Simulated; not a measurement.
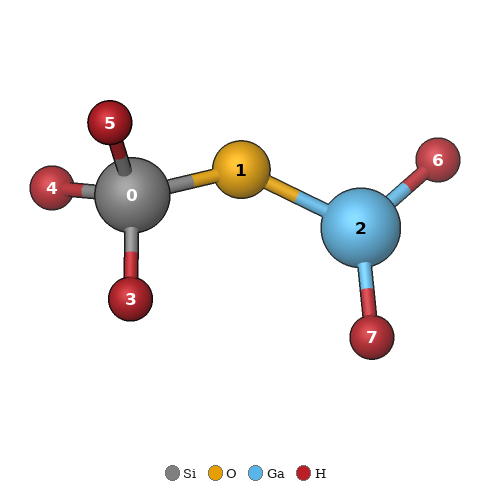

The structure as it stands in the input. Atoms are numbered from 0, in the order of the input.

The calculation was set up as follows.

```yaml
crystal:
  periodic: [false, false, false]
  atoms:
    - {symbol: Si, position_ang: [-0.737425, 1.063965, -0.430255]}
    - {symbol: O, position_ang: [0.574871, 0.286270, 0.142357]}
    - {symbol: Ga, position_ang: [1.078612, -1.364926, 0.596177]}
    - {symbol: H, position_ang: [-1.875892, 0.124105, -0.648002]}
    - {symbol: H, position_ang: [-0.414931, 1.717695, -1.727164]}
    - {symbol: H, position_ang: [-1.170827, 2.108796, 0.536098]}
    - {symbol: H, position_ang: [2.547488, -1.457217, 1.099353]}
    - {symbol: H, position_ang: [-0.001887, -2.478687, 0.431436]}
basis:
  gaussian: {orbitals: "6-31G*"}
hamiltonian: {xc: {name: BLYP}}
md: {timestep: 0.5 fs, n_steps: 50, ensemble: nvt_nose_hoover, temperature: 300, initial_velocities: maxwell_boltzmann, seed: 265}
```

Command:

```sh
dft run in.yaml --threads 4 --pin off --events-out ev --progress --plain --max-ram 10444MiB
```

Output (its end):

```
mean field -62378.16129804 eV, -2292.3551462665 hartree, gradient 5.3e-5 eV, S^2 0.000000; 1 other end points of the search recorded, 0 dependent functions left out
the calculation of the forces begins
reference -62378.16167192 eV, -2292.3551600064 hartree; 29, 29 occupied and 50, 50 virtual orbitals, 961 factors
md step    50: t =    25.00 fs  T =   169.4 K  F+E_penalty+E_count = -62378.16129804 eV  E_kin = 0.131345 eV  conserved = -62378.03205968 eV  (27 SCF iters)
Total energy: -62378.16167192 eV, -2292.3551600064 hartree
Atom 0 at    -0.762508     1.009073    -0.435069 Å, force     0.737454     0.473854    -0.022067 eV/Å
Atom 1 at     0.753777     0.424020     0.199983 Å, force    -1.487861     0.031188    -0.583814 eV/Å
Atom 2 at     1.055069    -1.371563     0.586763 Å, force     0.359900     0.588989     0.088507 eV/Å
Atom 3 at    -1.803079    -0.066585    -0.580346 Å, force     0.182120    -0.102137    -0.035752 eV/Å
Atom 4 at    -0.614557     1.743410    -1.790315 Å, force     0.176102    -0.588357     0.563630 eV/Å
Atom 5 at    -1.416354     2.081411     0.417878 Å, force     0.343494    -0.304629     0.113985 eV/Å
Atom 6 at     2.563172    -1.583704     1.041284 Å, force    -0.219505    -0.030532    -0.074633 eV/Å
Atom 7 at    -0.157478    -2.357729     0.473845 Å, force    -0.091705    -0.068375    -0.049856 eV/Å
Dipole moment:    -0.034289    -0.335828     0.031773 e Å
```

The calculation finished and met its thresholds.

Timing: the calculation behind this (8 atoms in its input) took 32 s (wall time) on 4 threads of Arm Neoverse V2. The host was shared with other jobs. The program was a development build.
